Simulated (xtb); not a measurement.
## Molecular dynamics, with input and output: C5H3MoNO5 (part 1 of 2)

The run: molecular dynamics of C5H3MoNO5 (Mo(NH3)(CO)5). Method and program: GFN2-xTB (xtb 6.7.1 later snapshot).

The geometry was optimised with GFN2-xTB.

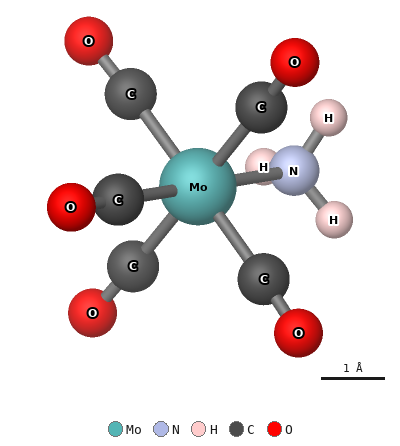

Figure 1. The input geometry (ball-and-stick view, seen at a tilt). Sticks mark near contacts. Bond lengths as drawn: C–Mo 1.95 to 1.97 Å, C–O 1.14 Å, H–N 1.02 Å and Mo–N 2.37 Å.

### Input (start.xyz)
```
15
start
Mo     0.003310     0.001619    -0.334442
N     -0.015921    -0.004299     2.030843
H     -0.727928    -0.642631     2.380554
H     -0.217303     0.921190     2.403841
H      0.881694    -0.303744     2.406273
C      0.012808    -0.001742    -2.281616
O      0.017978    -0.004436    -3.422145
C      1.969843     0.000889    -0.346187
O      3.105175     0.002657    -0.429763
C     -1.963354     0.009263    -0.360624
O     -3.097849     0.015990    -0.454579
C      0.010067     1.967982    -0.360204
O      0.016036     3.102694    -0.451443
C      0.001970    -1.965188    -0.346852
O      0.003464    -3.100255    -0.433656
```

### File .CHRG
```
0
```

### File .UHF
```
0
```

### File detailed.inp
```
$md
   temp=300
   time=0.2
   step=0.5
   dump=20
   hmass=1
   shake=0
   nvt=false
$end
```

Hardware: 1 thread of Arm Neoverse V2, 24 GiB of memory available, shared host.

Run as:
```bash
xtb --input detailed.inp --md -- start.xyz | tee out.txt
```

### Output
```
* xtb version 6.7.1
   ID    Z sym.   atoms
    1   42 Mo     1
    2    7 N      2
    3    1 H      3-5
    4    6 C      6, 8, 10, 12, 14
    5    8 O      7, 9, 11, 13, 15

           -------------------------------------------------
          |                Calculation Setup                |
           -------------------------------------------------

          program call               : xtb --input detailed.inp --md -- start.xyz
          coordinate file            : start.xyz
          omp threads                :                     1

           -------------------------------------------------
          |                 G F N 2 - x T B                 |
           -------------------------------------------------

      * Hamiltonian:
        H0-scaling (s, p, d)           1.850000    2.230000    2.230000
        zeta-weighting                 0.500000
      * Dispersion:
        s8                             2.700000
        a1                             0.520000
        a2                             5.000000
        s9                             5.000000
      * Repulsion:
        kExp                           1.500000    1.000000
        rExp                           1.000000
      * Coulomb:
        alpha                          2.000000
        third order                    shell-resolved
        anisotropic                    true
        a3                             3.000000
        a5                             4.000000
        cn-shift                       1.200000
        cn-exp                         4.000000
        max-rad                        5.000000

          ...................................................
          :                      SETUP                      :
          :.................................................:
          :  # basis functions                  57          :
          :  # atomic orbitals                  56          :
          :  # shells                           28          :
          :  # electrons                        64          :
          :  max. iterations                   250          :
          :  Hamiltonian                  GFN2-xTB          :
          :  restarted?                      false          :
          :  GBSA solvation                  false          :
          :  PC potential                    false          :
          :  electronic temp.          300.0000000     K    :
          :  accuracy                    1.0000000          :
          :  -> integral cutoff          0.2500000E+02      :
          :  -> integral neglect         0.1000000E-07      :
          :  -> SCF convergence          0.1000000E-05 Eh   :
          :  -> wf. convergence          0.1000000E-03 e    :
          :  Broyden damping             0.4000000          :
          :  net charge                          0          :
          :  unpaired electrons                  0          :
          ...................................................

 iter      E             dE          RMSdq      gap      omega  full diag
   1    -36.5186196 -0.365186E+02  0.143E+01    4.81       0.0  T
   2    -36.6596433 -0.141024E+00  0.117E+01    1.27       1.0  T
   3    -38.0125188 -0.135288E+01  0.523E+00    2.25       1.0  T
   4    -38.0267047 -0.141859E-01  0.368E+00    2.68       1.0  T
   5    -38.0401539 -0.134492E-01  0.256E+00    2.65       1.0  T
   6    -38.0426570 -0.250306E-02  0.150E+00    2.51       1.0  T
   7    -38.0504070 -0.774998E-02  0.366E-01    2.54       1.0  T
   8    -38.0507512 -0.344216E-03  0.227E-01    2.55       1.0  T
   9    -38.0508746 -0.123452E-03  0.964E-02    2.56       1.0  T
  10    -38.0509140 -0.393654E-04  0.562E-02    2.55       1.0  T
  11    -38.0509216 -0.760124E-05  0.134E-02    2.56       1.9  T
  12    -38.0509223 -0.711255E-06  0.391E-03    2.56       6.6  T
  13    -38.0509224 -0.980658E-07  0.195E-03    2.56      13.2  T
  14    -38.0509224 -0.214202E-07  0.935E-04    2.56      27.6  T
  15    -38.0509224 -0.127677E-08  0.276E-04    2.56      93.4  T

   *** convergence criteria satisfied after 15 iterations ***

         #    Occupation            Energy/Eh            Energy/eV
      -------------------------------------------------------------
         1        2.0000           -0.7688215             -20.9207
       ...           ...                  ...                  ...
        26        2.0000           -0.4778497             -13.0030
        27        2.0000           -0.4714302             -12.8283
        28        2.0000           -0.4710793             -12.8187
        29        2.0000           -0.4710126             -12.8169
        30        2.0000           -0.3796053             -10.3296
        31        2.0000           -0.3762853             -10.2392
        32        2.0000           -0.3762617             -10.2386 (HOMO)
        33                         -0.2821642              -7.6781 (LUMO)
        34                         -0.2644377              -7.1957
        35                         -0.2644199              -7.1952
        36                         -0.2596877              -7.0665
        37                         -0.2418769              -6.5818
       ...                                ...                  ...
        56                          0.9362174              25.4758
      -------------------------------------------------------------
                  HL-Gap            0.0940975 Eh            2.5605 eV
             Fermi-level           -0.3292129 Eh           -8.9583 eV

 SCC (total)                   0 d,  0 h,  0 min,  0.012 sec
 SCC setup                      ...        0 min,  0.000 sec (  0.690%)
 Dispersion                     ...        0 min,  0.000 sec (  0.643%)
 classical contributions        ...        0 min,  0.000 sec (  0.077%)
 integral evaluation            ...        0 min,  0.001 sec ( 12.012%)
 iterations                     ...        0 min,  0.008 sec ( 60.913%)
 molecular gradient             ...        0 min,  0.003 sec ( 24.954%)
 printout                       ...        0 min,  0.000 sec (  0.613%)

         :::::::::::::::::::::::::::::::::::::::::::::::::::::
         ::                     SUMMARY                     ::
         :::::::::::::::::::::::::::::::::::::::::::::::::::::
         :: total energy             -37.597527690482 Eh    ::
         :: gradient norm              0.000102205068 Eh/a0 ::
         :: HOMO-LUMO gap              2.560523797908 eV    ::
         ::.................................................::
         :: SCC energy               -38.050795981897 Eh    ::
         :: -> isotropic ES            0.030643651932 Eh    ::
         :: -> anisotropic ES          0.006228393623 Eh    ::
         :: -> anisotropic XC          0.009982463425 Eh    ::
         :: -> dispersion             -0.016480739868 Eh    ::
         :: repulsion energy           0.453268291415 Eh    ::
         :: add. restraining           0.000000000000 Eh    ::
         :: total charge               0.000000000000 e     ::
         :::::::::::::::::::::::::::::::::::::::::::::::::::::

           -------------------------------------------------
          |                Property Printout                |
           -------------------------------------------------

    * Orbital Energies and Occupations

         #    Occupation            Energy/Eh            Energy/eV
      -------------------------------------------------------------
         1        2.0000           -0.7688215             -20.9207
       ...           ...                  ...                  ...
        20        2.0000           -0.5782452             -15.7349
        21        2.0000           -0.5782405             -15.7347
        22        2.0000           -0.5747853             -15.6407
        23        2.0000           -0.5747474             -15.6397
        24        2.0000           -0.5334465             -14.5158
        25        2.0000           -0.4863985             -13.2356
        26        2.0000           -0.4778497             -13.0030
        27        2.0000           -0.4714302             -12.8283
        28        2.0000           -0.4710793             -12.8187
        29        2.0000           -0.4710126             -12.8169
        30        2.0000           -0.3796053             -10.3296
        31        2.0000           -0.3762853             -10.2392
        32        2.0000           -0.3762617             -10.2386 (HOMO)
        33                         -0.2821642              -7.6781 (LUMO)
        34                         -0.2644377              -7.1957
        35                         -0.2644199              -7.1952
        36                         -0.2596877              -7.0665
        37                         -0.2418769              -6.5818
        38                         -0.2418682              -6.5816
        39                         -0.2379057              -6.4737
        40                         -0.1700654              -4.6277
        41                         -0.1700585              -4.6275
        42                         -0.1411815              -3.8417
        43                         -0.0875783              -2.3831
       ...                                ...                  ...
        56                          0.9362174              25.4758
      -------------------------------------------------------------
                  HL-Gap            0.0940975 Eh            2.5605 eV
             Fermi-level           -0.3292129 Eh           -8.9583 eV

     #   Z          covCN         q      C6AA      α(0)
     1  42          5.341    -0.457   433.815    42.839
     2   7          3.291    -0.253    26.554     7.654
     3   1          0.860     0.199     1.111     1.651
     4   1          0.860     0.199     1.112     1.652
     5   1          0.860     0.199     1.112     1.652
     6   6          1.778     0.187    26.762     8.363
     7   8          0.860    -0.149    17.251     5.569
     8   6          1.777     0.171    27.117     8.418
     9   8          0.859    -0.152    17.305     5.577
    10   6          1.777     0.171    27.115     8.418
    11   8          0.859    -0.152    17.301     5.577
    12   6          1.777     0.171    27.117     8.418
    13   8          0.859    -0.152    17.305     5.577
    14   6          1.777     0.171    27.114     8.417
    15   8          0.859    -0.152    17.300     5.577

 Mol. C6AA /au·bohr⁶  :       5677.431694
 Mol. C8AA /au·bohr⁸  :     238169.395235
 Mol. α(0) /au        :        125.358025

Wiberg/Mayer (AO) data.
largest (>0.10) Wiberg bond orders for each atom

 ---------------------------------------------------------------------------
     #   Z sym  total        # sym  WBO       # sym  WBO       # sym  WBO
```

The xtb run behind this (15 atoms in its input) took 3.8 s (wall time) on one thread of Arm Neoverse V2. The machine was shared, so the time is rough.
